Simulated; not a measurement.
Single-point calculation, with input and output: CH9BNPSi

CH9BNPSi, set up with RKS r2SCAN50/6-31G*.

The geometry comes from this level: PBE0-D4/def2-TZVP.

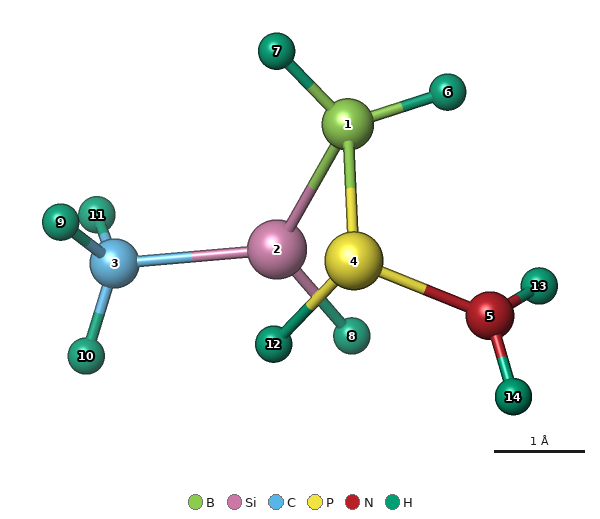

**Figure 1.** The structure (ball-and-stick view, seen at a tilt; atoms are numbered from 1 in the order of the input).

Input file
```yaml
crystal:
  periodic: [true, true, true]
  atoms:
    - {symbol: B, position_ang: [-1.020405, 0.288111, 1.135827]}
    - {symbol: Si, position_ang: [0.010535, -0.770548, -0.142462]}
    - {symbol: C, position_ang: [1.451523, -1.885527, 0.283853]}
    - {symbol: P, position_ang: [0.047307, 1.700598, 0.277787]}
    - {symbol: N, position_ang: [-0.969152, 2.202277, -0.945683]}
    - {symbol: H, position_ang: [-2.186506, 0.470806, 0.909375]}
    - {symbol: H, position_ang: [-0.676032, 0.126392, 2.276171]}
    - {symbol: H, position_ang: [-0.403941, -0.907261, -1.567304]}
    - {symbol: H, position_ang: [1.934645, -1.534827, 1.198165]}
    - {symbol: H, position_ang: [2.192113, -1.944961, -0.514581]}
    - {symbol: H, position_ang: [1.072020, -2.892890, 0.480087]}
    - {symbol: H, position_ang: [0.970424, 0.635096, -0.513119]}
    - {symbol: H, position_ang: [-1.808558, 1.688919, -1.165946]}
    - {symbol: H, position_ang: [-0.626975, 2.794617, -1.683470]}
basis:
  gaussian: {orbitals: "6-31G*", final_grid: {core_spheres: 5, valence_spheres: 4, degree: 11}}
hamiltonian: {xc: {name: r2SCAN50}, pseudopotentials: {relativity: none}}
accuracy: high
```

Run as:
```bash
dft run in.yaml --threads 4 --pin off --events-out ev --progress --plain --max-ram 10444MiB
```

The program's output
```
Error: YAML parse error: error: line 2 column 3: crystal: missing field `lattice` (a structure is typed as `lattice` and `atoms`, a molecule's as `atoms` in Å alone, or read from a run's directory, `checkpoint`)
 --> <input>:2:3
  |
1 | crystal:
2 |   periodic: [true, true, true]
  |   ^ crystal: missing field `lattice` (a structure is typed as `lattice` and `atoms`, a molecule's as `atoms` in Å alone, or read from a run's directory, `checkpoint`)
3 |   atoms:
4 |     - {symbol: B, position_ang: [-1.020405, 0.288111, 1.135827]}
  |
```

What the run reported

| quantity | value |
| --- | --- |
| outcome | refused by the program |
| hardware | 4 threads of Arm Neoverse V2, 23 GiB of memory available, shared host |

Diagnosis

This input holds a deliberate fault: periodic. The program refused the input: “YAML parse error: error: line 2 column 3: crystal: missing field `lattice` (a structure is typed as `lattice` and `atoms`, a molecule's as `atoms` in Å alone, or read from a run's directory, `checkpoint`) --> <input>:2:3 | 1 | crystal: 2 | periodic: [true, true, true] | ^ crystal: missing field `lattice` (a structure …”

The run behind this (14 atoms in its input) lasted 0.05 s of wall time on 4 threads of Arm Neoverse V2. The machine was shared, so the time is rough. The program was a development build.
